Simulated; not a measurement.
## Molecular dynamics of ZrPH4OF3 (part 1 of 4)

ZrPH4OF3, computed with RKS BHLYP/def2-SVP.

It belongs to a series of runs on one base structure; here: dynamics from the highest image of the converged band.

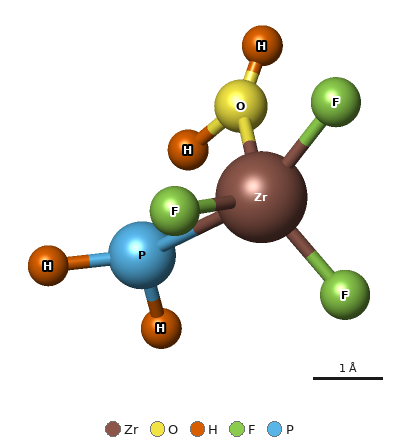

*The structure as given in the input (ball-and-stick view, seen at a tilt). Sticks mark near contacts.*

### Input
```yaml
crystal:
  periodic: [false, false, false]
  atoms:
    - { symbol: Zr, position_ang: [-0.010631, -0.192993, -0.146637] }
    - { symbol: O, position_ang: [0.003589, -0.333467, 1.971708] }
    - { symbol: H, position_ang: [-0.345649, 0.230711, 2.663541] }
    - { symbol: F, position_ang: [1.477531, 0.45686, -1.123868] }
    - { symbol: F, position_ang: [-0.984281, 1.423322, 0.14739] }
    - { symbol: F, position_ang: [-1.235, -1.230299, -1.155517] }
    - { symbol: P, position_ang: [1.387664, -2.382277, 0.980786] }
    - { symbol: H, position_ang: [0.976103, -3.714478, 0.832429] }
    - { symbol: H, position_ang: [2.78334, -2.483809, 0.885219] }
    - { symbol: H, position_ang: [0.662435, -1.337472, 2.11915] }
basis:
  gaussian: { orbitals: def2-SVP }
hamiltonian:
  xc: { name: BHLYP }
md:
  timestep: 0.5
  n_steps: 200
  ensemble: nve
  temperature: 100.0
  initial_velocities: maxwell_boltzmann
  seed: 9517
```

Run on 4 threads of Arm Neoverse V2, 24 GiB of memory available, shared host.

Launch command:
```bash
dft run input.yaml --threads 4 --pin off --max-ram 5120MiB --backend cpu --events-out ev --progress --plain --runs-dir out
```

### Log
```
Engine: dft, aarch64-unknown-linux-gnu
Functional definition: BHLYP
  parameter a = 0.5
  exchange = (1 - a)*b88_x + a*exact_x
  correlation = lyp_c
1304 factors; integrals over basis functions are off by at most 2.8e-4 eV
mean field evaluation 1: about -20813.0255 eV, gradient 7.0e1 eV
mean field evaluation 2: about -20802.2100 eV, gradient 1.1e2 eV
mean field evaluation 4: about -20821.2866 eV, gradient 3.4e0 eV
mean field evaluation 8: about -20821.4077 eV, gradient 8.9e-2 eV
mean field evaluation 16: about -20821.4078 eV, gradient 5.3e-5 eV
mean field -20821.40776733 eV, -765.1726221924 hartree, gradient 5.3e-5 eV, S^2 0.000000; 0 other end points of the search recorded, 0 dependent functions left out
the calculation of the forces begins
reference -20821.40799848 eV, -765.1726306871 hartree; 33, 33 occupied and 92, 92 virtual orbitals, 1304 factors
md step     0: t =     0.00 fs  T =   100.0 K  F+E_penalty+E_count = -20821.40776733 eV  E_kin = 0.103408 eV  conserved = -20821.30435933 eV  (28 SCF iters)
these checks for a lower state are left out or cut short: starts, cluster_reference, orbital_swaps, neighbouring_geometries, increment
1304 factors; integrals over basis functions are off by at most 2.8e-4 eV
mean field -20821.40623345 eV, -765.1725658232 hartree, gradient 3.2e-5 eV, S^2 0.000000; 0 other end points of the search recorded, 0 dependent functions left out
the calculation of the forces begins
reference -20821.40646458 eV, -765.1725743171 hartree; 33, 33 occupied and 92, 92 virtual orbitals, 1304 factors
md step     1: t =     0.50 fs  T =    98.6 K  F+E_penalty+E_count = -20821.40623345 eV  E_kin = 0.101915 eV  conserved = -20821.30431824 eV  (35 SCF iters)
[... from here on the SCF iterations and repeated set-up lines of each step are left out, up to the last step ...]
md step     2: t =     1.00 fs  T =    94.8 K  F+E_penalty+E_count = -20821.40223446 eV  E_kin = 0.098016 eV  conserved = -20821.30421895 eV  (35 SCF iters)
md step     3: t =     1.50 fs  T =    90.1 K  F+E_penalty+E_count = -20821.39732016 eV  E_kin = 0.093210 eV  conserved = -20821.30410988 eV  (35 SCF iters)
md step     4: t =     2.00 fs  T =    86.2 K  F+E_penalty+E_count = -20821.39320279 eV  E_kin = 0.089166 eV  conserved = -20821.30403702 eV  (28 SCF iters)
md step     5: t =     2.50 fs  T =    84.1 K  F+E_penalty+E_count = -20821.39103134 eV  E_kin = 0.087004 eV  conserved = -20821.30402708 eV  (28 SCF iters)
md step     6: t =     3.00 fs  T =    84.0 K  F+E_penalty+E_count = -20821.39096463 eV  E_kin = 0.086884 eV  conserved = -20821.30408037 eV  (27 SCF iters)
md step     7: t =     3.50 fs  T =    85.1 K  F+E_penalty+E_count = -20821.39216760 eV  E_kin = 0.087997 eV  conserved = -20821.30417065 eV  (35 SCF iters)
md step     8: t =     4.00 fs  T =    86.0 K  F+E_penalty+E_count = -20821.39323244 eV  E_kin = 0.088980 eV  conserved = -20821.30425252 eV  (35 SCF iters)
md step     9: t =     4.50 fs  T =    85.7 K  F+E_penalty+E_count = -20821.39289482 eV  E_kin = 0.088616 eV  conserved = -20821.30427896 eV  (35 SCF iters)
md step    10: t =     5.00 fs  T =    83.7 K  F+E_penalty+E_count = -20821.39075808 eV  E_kin = 0.086531 eV  conserved = -20821.30422697 eV  (35 SCF iters)
md step    11: t =     5.50 fs  T =    80.8 K  F+E_penalty+E_count = -20821.38762867 eV  E_kin = 0.083510 eV  conserved = -20821.30411882 eV  (34 SCF iters)
md step    12: t =     6.00 fs  T =    78.5 K  F+E_penalty+E_count = -20821.38516092 eV  E_kin = 0.081145 eV  conserved = -20821.30401631 eV  (35 SCF iters)
md step    13: t =     6.50 fs  T =    78.3 K  F+E_penalty+E_count = -20821.38491466 eV  E_kin = 0.080932 eV  conserved = -20821.30398244 eV  (35 SCF iters)
md step    14: t =     7.00 fs  T =    80.6 K  F+E_penalty+E_count = -20821.38741471 eV  E_kin = 0.083381 eV  conserved = -20821.30403321 eV  (35 SCF iters)
md step    15: t =     7.50 fs  T =    84.9 K  F+E_penalty+E_count = -20821.39190999 eV  E_kin = 0.087784 eV  conserved = -20821.30412556 eV  (35 SCF iters)
md step    16: t =     8.00 fs  T =    89.8 K  F+E_penalty+E_count = -20821.39701662 eV  E_kin = 0.092825 eV  conserved = -20821.30419193 eV  (30 SCF iters)
md step    17: t =     8.50 fs  T =    94.3 K  F+E_penalty+E_count = -20821.40174197 eV  E_kin = 0.097553 eV  conserved = -20821.30418888 eV  (35 SCF iters)
md step    18: t =     9.00 fs  T =    98.7 K  F+E_penalty+E_count = -20821.40615957 eV  E_kin = 0.102038 eV  conserved = -20821.30412200 eV  (35 SCF iters)
md step    19: t =     9.50 fs  T =   103.8 K  F+E_penalty+E_count = -20821.41135008 eV  E_kin = 0.107314 eV  conserved = -20821.30403608 eV  (34 SCF iters)
md step    20: t =    10.00 fs  T =   111.0 K  F+E_penalty+E_count = -20821.41873303 eV  E_kin = 0.114744 eV  conserved = -20821.30398889 eV  (35 SCF iters)
md step    21: t =    10.50 fs  T =   121.0 K  F+E_penalty+E_count = -20821.42918339 eV  E_kin = 0.125157 eV  conserved = -20821.30402590 eV  (35 SCF iters)
md step    22: t =    11.00 fs  T =   133.6 K  F+E_penalty+E_count = -20821.44232785 eV  E_kin = 0.138164 eV  conserved = -20821.30416431 eV  (35 SCF iters)
md step    23: t =    11.50 fs  T =   146.9 K  F+E_penalty+E_count = -20821.45629358 eV  E_kin = 0.151911 eV  conserved = -20821.30438234 eV  (35 SCF iters)
md step    24: t =    12.00 fs  T =   158.1 K  F+E_penalty+E_count = -20821.46807319 eV  E_kin = 0.163458 eV  conserved = -20821.30461487 eV  (35 SCF iters)
md step    25: t =    12.50 fs  T =   164.2 K  F+E_penalty+E_count = -20821.47454937 eV  E_kin = 0.169787 eV  conserved = -20821.30476260 eV  (35 SCF iters)
md step    26: t =    13.00 fs  T =   163.7 K  F+E_penalty+E_count = -20821.47399900 eV  E_kin = 0.169271 eV  conserved = -20821.30472779 eV  (35 SCF iters)
md step    27: t =    13.50 fs  T =   157.7 K  F+E_penalty+E_count = -20821.46750725 eV  E_kin = 0.163031 eV  conserved = -20821.30447594 eV  (35 SCF iters)
md step    28: t =    14.00 fs  T =   150.1 K  F+E_penalty+E_count = -20821.45935465 eV  E_kin = 0.155259 eV  conserved = -20821.30409545 eV  (35 SCF iters)
md step    29: t =    14.50 fs  T =   146.8 K  F+E_penalty+E_count = -20821.45556813 eV  E_kin = 0.151781 eV  conserved = -20821.30378730 eV  (35 SCF iters)
md step    30: t =    15.00 fs  T =   152.0 K  F+E_penalty+E_count = -20821.46089315 eV  E_kin = 0.157147 eV  conserved = -20821.30374632 eV  (36 SCF iters)
md step    31: t =    15.50 fs  T =   166.3 K  F+E_penalty+E_count = -20821.47594284 eV  E_kin = 0.171930 eV  conserved = -20821.30401298 eV  (36 SCF iters)
md step    32: t =    16.00 fs  T =   185.9 K  F+E_penalty+E_count = -20821.49664498 eV  E_kin = 0.192210 eV  conserved = -20821.30443499 eV  (36 SCF iters)
md step    33: t =    16.50 fs  T =   204.8 K  F+E_penalty+E_count = -20821.51651165 eV  E_kin = 0.211729 eV  conserved = -20821.30478278 eV  (36 SCF iters)
md step    34: t =    17.00 fs  T =   217.8 K  F+E_penalty+E_count = -20821.53008192 eV  E_kin = 0.225179 eV  conserved = -20821.30490322 eV  (31 SCF iters)
md step    35: t =    17.50 fs  T =   222.9 K  F+E_penalty+E_count = -20821.53529886 eV  E_kin = 0.230515 eV  conserved = -20821.30478406 eV  (36 SCF iters)
md step    36: t =    18.00 fs  T =   221.7 K  F+E_penalty+E_count = -20821.53380598 eV  E_kin = 0.229290 eV  conserved = -20821.30451579 eV  (35 SCF iters)
md step    37: t =    18.50 fs  T =   218.0 K  F+E_penalty+E_count = -20821.52964207 eV  E_kin = 0.225424 eV  conserved = -20821.30421796 eV  (35 SCF iters)
md step    38: t =    19.00 fs  T =   216.1 K  F+E_penalty+E_count = -20821.52740630 eV  E_kin = 0.223420 eV  conserved = -20821.30398678 eV  (35 SCF iters)
md step    39: t =    19.50 fs  T =   219.4 K  F+E_penalty+E_count = -20821.53072517 eV  E_kin = 0.226851 eV  conserved = -20821.30387461 eV  (37 SCF iters)
md step    40: t =    20.00 fs  T =   229.7 K  F+E_penalty+E_count = -20821.54138137 eV  E_kin = 0.237490 eV  conserved = -20821.30389175 eV  (37 SCF iters)
md step    41: t =    20.50 fs  T =   246.7 K  F+E_penalty+E_count = -20821.55911670 eV  E_kin = 0.255100 eV  conserved = -20821.30401718 eV  (35 SCF iters)
md step    42: t =    21.00 fs  T =   268.6 K  F+E_penalty+E_count = -20821.58195349 eV  E_kin = 0.277740 eV  conserved = -20821.30421366 eV  (36 SCF iters)
md step    43: t =    21.50 fs  T =   292.4 K  F+E_penalty+E_count = -20821.60679751 eV  E_kin = 0.302354 eV  conserved = -20821.30444367 eV  (36 SCF iters)
md step    44: t =    22.00 fs  T =   314.7 K  F+E_penalty+E_count = -20821.63006626 eV  E_kin = 0.325387 eV  conserved = -20821.30467976 eV  (36 SCF iters)
md step    45: t =    22.50 fs  T =   332.0 K  F+E_penalty+E_count = -20821.64819466 eV  E_kin = 0.343302 eV  conserved = -20821.30489312 eV  (36 SCF iters)
md step    46: t =    23.00 fs  T =   341.5 K  F+E_penalty+E_count = -20821.65817694 eV  E_kin = 0.353155 eV  conserved = -20821.30502184 eV  (36 SCF iters)
md step    47: t =    23.50 fs  T =   341.9 K  F+E_penalty+E_count = -20821.65856038 eV  E_kin = 0.353599 eV  conserved = -20821.30496168 eV  (36 SCF iters)
md step    48: t =    24.00 fs  T =   334.9 K  F+E_penalty+E_count = -20821.65092729 eV  E_kin = 0.346285 eV  conserved = -20821.30464257 eV  (36 SCF iters)
md step    49: t =    24.50 fs  T =   325.4 K  F+E_penalty+E_count = -20821.64069786 eV  E_kin = 0.336532 eV  conserved = -20821.30416566 eV  (36 SCF iters)
md step    50: t =    25.00 fs  T =   320.6 K  F+E_penalty+E_count = -20821.63538357 eV  E_kin = 0.331559 eV  conserved = -20821.30382486 eV  (36 SCF iters)
md step    51: t =    25.50 fs  T =   325.2 K  F+E_penalty+E_count = -20821.64019764 eV  E_kin = 0.336315 eV  conserved = -20821.30388230 eV  (35 SCF iters)
md step    52: t =    26.00 fs  T =   338.4 K  F+E_penalty+E_count = -20821.65427824 eV  E_kin = 0.349974 eV  conserved = -20821.30430412 eV  (31 SCF iters)
md step    53: t =    26.50 fs  T =   354.3 K  F+E_penalty+E_count = -20821.67119004 eV  E_kin = 0.366401 eV  conserved = -20821.30478945 eV  (36 SCF iters)
md step    54: t =    27.00 fs  T =   365.8 K  F+E_penalty+E_count = -20821.68330838 eV  E_kin = 0.378256 eV  conserved = -20821.30505209 eV  (36 SCF iters)
md step    55: t =    27.50 fs  T =   368.6 K  F+E_penalty+E_count = -20821.68616685 eV  E_kin = 0.381156 eV  conserved = -20821.30501115 eV  (35 SCF iters)
md step    56: t =    28.00 fs  T =   362.8 K  F+E_penalty+E_count = -20821.67990822 eV  E_kin = 0.375151 eV  conserved = -20821.30475672 eV  (36 SCF iters)
md step    57: t =    28.50 fs  T =   351.7 K  F+E_penalty+E_count = -20821.66812630 eV  E_kin = 0.363703 eV  conserved = -20821.30442314 eV  (36 SCF iters)
md step    58: t =    29.00 fs  T =   340.2 K  F+E_penalty+E_count = -20821.65587504 eV  E_kin = 0.351767 eV  conserved = -20821.30410793 eV  (35 SCF iters)
md step    59: t =    29.50 fs  T =   332.9 K  F+E_penalty+E_count = -20821.64808946 eV  E_kin = 0.344224 eV  conserved = -20821.30386586 eV  (36 SCF iters)
md step    60: t =    30.00 fs  T =   333.5 K  F+E_penalty+E_count = -20821.64860871 eV  E_kin = 0.344870 eV  conserved = -20821.30373880 eV  (36 SCF iters)
md step    61: t =    30.50 fs  T =   343.9 K  F+E_penalty+E_count = -20821.65942325 eV  E_kin = 0.355643 eV  conserved = -20821.30377977 eV  (36 SCF iters)
md step    62: t =    31.00 fs  T =   363.4 K  F+E_penalty+E_count = -20821.67983240 eV  E_kin = 0.375790 eV  conserved = -20821.30404262 eV  (36 SCF iters)
md step    63: t =    31.50 fs  T =   388.0 K  F+E_penalty+E_count = -20821.70570696 eV  E_kin = 0.401179 eV  conserved = -20821.30452790 eV  (36 SCF iters)
md step    64: t =    32.00 fs  T =   410.6 K  F+E_penalty+E_count = -20821.72966825 eV  E_kin = 0.424558 eV  conserved = -20821.30511047 eV  (36 SCF iters)
md step    65: t =    32.50 fs  T =   423.3 K  F+E_penalty+E_count = -20821.74320444 eV  E_kin = 0.437693 eV  conserved = -20821.30551120 eV  (36 SCF iters)
md step    66: t =    33.00 fs  T =   421.2 K  F+E_penalty+E_count = -20821.74097075 eV  E_kin = 0.435565 eV  conserved = -20821.30540565 eV  (36 SCF iters)
md step    67: t =    33.50 fs  T =   406.9 K  F+E_penalty+E_count = -20821.72543929 eV  E_kin = 0.420732 eV  conserved = -20821.30470715 eV  (36 SCF iters)
md step    68: t =    34.00 fs  T =   390.6 K  F+E_penalty+E_count = -20821.70771456 eV  E_kin = 0.403891 eV  conserved = -20821.30382341 eV  (36 SCF iters)
md step    69: t =    34.50 fs  T =   384.6 K  F+E_penalty+E_count = -20821.70118653 eV  E_kin = 0.397729 eV  conserved = -20821.30345753 eV  (36 SCF iters)
md step    70: t =    35.00 fs  T =   394.0 K  F+E_penalty+E_count = -20821.71131293 eV  E_kin = 0.407380 eV  conserved = -20821.30393292 eV  (32 SCF iters)
md step    71: t =    35.50 fs  T =   412.1 K  F+E_penalty+E_count = -20821.73102125 eV  E_kin = 0.426183 eV  conserved = -20821.30483782 eV  (36 SCF iters)
md step    72: t =    36.00 fs  T =   426.6 K  F+E_penalty+E_count = -20821.74657820 eV  E_kin = 0.441091 eV  conserved = -20821.30548676 eV  (35 SCF iters)
md step    73: t =    36.50 fs  T =   427.5 K  F+E_penalty+E_count = -20821.74765194 eV  E_kin = 0.442111 eV  conserved = -20821.30554125 eV  (36 SCF iters)
md step    74: t =    37.00 fs  T =   413.5 K  F+E_penalty+E_count = -20821.73273235 eV  E_kin = 0.427623 eV  conserved = -20821.30510952 eV  (36 SCF iters)
md step    75: t =    37.50 fs  T =   390.2 K  F+E_penalty+E_count = -20821.70795778 eV  E_kin = 0.403474 eV  conserved = -20821.30448353 eV  (36 SCF iters)
md step    76: t =    38.00 fs  T =   366.4 K  F+E_penalty+E_count = -20821.68282170 eV  E_kin = 0.378902 eV  conserved = -20821.30392011 eV  (36 SCF iters)
md step    77: t =    38.50 fs  T =   350.6 K  F+E_penalty+E_count = -20821.66610031 eV  E_kin = 0.362522 eV  conserved = -20821.30357870 eV  (36 SCF iters)
md step    78: t =    39.00 fs  T =   347.8 K  F+E_penalty+E_count = -20821.66316318 eV  E_kin = 0.359620 eV  conserved = -20821.30354357 eV  (36 SCF iters)
md step    79: t =    39.50 fs  T =   358.5 K  F+E_penalty+E_count = -20821.67452697 eV  E_kin = 0.370685 eV  conserved = -20821.30384222 eV  (36 SCF iters)
md step    80: t =    40.00 fs  T =   378.1 K  F+E_penalty+E_count = -20821.69545575 eV  E_kin = 0.391028 eV  conserved = -20821.30442741 eV  (36 SCF iters)
md step    81: t =    40.50 fs  T =   398.2 K  F+E_penalty+E_count = -20821.71688540 eV  E_kin = 0.411755 eV  conserved = -20821.30513053 eV  (36 SCF iters)
md step    82: t =    41.00 fs  T =   408.7 K  F+E_penalty+E_count = -20821.72829918 eV  E_kin = 0.422665 eV  conserved = -20821.30563392 eV  (36 SCF iters)
md step    83: t =    41.50 fs  T =   403.5 K  F+E_penalty+E_count = -20821.72276066 eV  E_kin = 0.417200 eV  conserved = -20821.30556078 eV  (36 SCF iters)
md step    84: t =    42.00 fs  T =   384.6 K  F+E_penalty+E_count = -20821.70243691 eV  E_kin = 0.397666 eV  conserved = -20821.30477125 eV  (36 SCF iters)
md step    85: t =    42.50 fs  T =   364.0 K  F+E_penalty+E_count = -20821.68010792 eV  E_kin = 0.376409 eV  conserved = -20821.30369843 eV  (36 SCF iters)
md step    86: t =    43.00 fs  T =   356.8 K  F+E_penalty+E_count = -20821.67220684 eV  E_kin = 0.369010 eV  conserved = -20821.30319682 eV  (37 SCF iters)
md step    87: t =    43.50 fs  T =   369.9 K  F+E_penalty+E_count = -20821.68625645 eV  E_kin = 0.382526 eV  conserved = -20821.30373028 eV  (36 SCF iters)
md step    88: t =    44.00 fs  T =   395.9 K  F+E_penalty+E_count = -20821.71423811 eV  E_kin = 0.409395 eV  conserved = -20821.30484289 eV  (31 SCF iters)
md step    89: t =    44.50 fs  T =   419.1 K  F+E_penalty+E_count = -20821.73910540 eV  E_kin = 0.433423 eV  conserved = -20821.30568249 eV  (35 SCF iters)
md step    90: t =    45.00 fs  T =   427.0 K  F+E_penalty+E_count = -20821.74732121 eV  E_kin = 0.441515 eV  conserved = -20821.30580645 eV  (36 SCF iters)
md step    91: t =    45.50 fs  T =   416.4 K  F+E_penalty+E_count = -20821.73596164 eV  E_kin = 0.430627 eV  conserved = -20821.30533468 eV  (36 SCF iters)
md step    92: t =    46.00 fs  T =   393.5 K  F+E_penalty+E_count = -20821.71151194 eV  E_kin = 0.406890 eV  conserved = -20821.30462218 eV  (36 SCF iters)
md step    93: t =    46.50 fs  T =   368.1 K  F+E_penalty+E_count = -20821.68466307 eV  E_kin = 0.380683 eV  conserved = -20821.30398030 eV  (36 SCF iters)
md step    94: t =    47.00 fs  T =   349.8 K  F+E_penalty+E_count = -20821.66535455 eV  E_kin = 0.361755 eV  conserved = -20821.30359989 eV  (36 SCF iters)
md step    95: t =    47.50 fs  T =   344.3 K  F+E_penalty+E_count = -20821.65955451 eV  E_kin = 0.355982 eV  conserved = -20821.30357218 eV  (37 SCF iters)
md step    96: t =    48.00 fs  T =   351.8 K  F+E_penalty+E_count = -20821.66767627 eV  E_kin = 0.363766 eV  conserved = -20821.30391072 eV  (37 SCF iters)
md step    97: t =    48.50 fs  T =   367.3 K  F+E_penalty+E_count = -20821.68438964 eV  E_kin = 0.379851 eV  conserved = -20821.30453846 eV  (36 SCF iters)
md step    98: t =    49.00 fs  T =   381.8 K  F+E_penalty+E_count = -20821.70002080 eV  E_kin = 0.394773 eV  conserved = -20821.30524779 eV  (35 SCF iters)
md step    99: t =    49.50 fs  T =   385.2 K  F+E_penalty+E_count = -20821.70404115 eV  E_kin = 0.398356 eV  conserved = -20821.30568497 eV  (36 SCF iters)
md step   100: t =    50.00 fs  T =   372.5 K  F+E_penalty+E_count = -20821.69063886 eV  E_kin = 0.385174 eV  conserved = -20821.30546530 eV  (36 SCF iters)
md step   101: t =    50.50 fs  T =   347.9 K  F+E_penalty+E_count = -20821.66427939 eV  E_kin = 0.359767 eV  conserved = -20821.30451223 eV  (35 SCF iters)
md step   102: t =    51.00 fs  T =   325.7 K  F+E_penalty+E_count = -20821.64016844 eV  E_kin = 0.336777 eV  conserved = -20821.30339159 eV  (37 SCF iters)
md step   103: t =    51.50 fs  T =   321.4 K  F+E_penalty+E_count = -20821.63534829 eV  E_kin = 0.332315 eV  conserved = -20821.30303378 eV  (28 SCF iters)
md step   104: t =    52.00 fs  T =   339.8 K  F+E_penalty+E_count = -20821.65513198 eV  E_kin = 0.351337 eV  conserved = -20821.30379529 eV  (37 SCF iters)
md step   105: t =    52.50 fs  T =   370.4 K  F+E_penalty+E_count = -20821.68806713 eV  E_kin = 0.383038 eV  conserved = -20821.30502931 eV  (35 SCF iters)
md step   106: t =    53.00 fs  T =   395.9 K  F+E_penalty+E_count = -20821.71521529 eV  E_kin = 0.409398 eV  conserved = -20821.30581685 eV  (32 SCF iters)
md step   107: t =    53.50 fs  T =   404.2 K  F+E_penalty+E_count = -20821.72376531 eV  E_kin = 0.417971 eV  conserved = -20821.30579440 eV  (35 SCF iters)
```
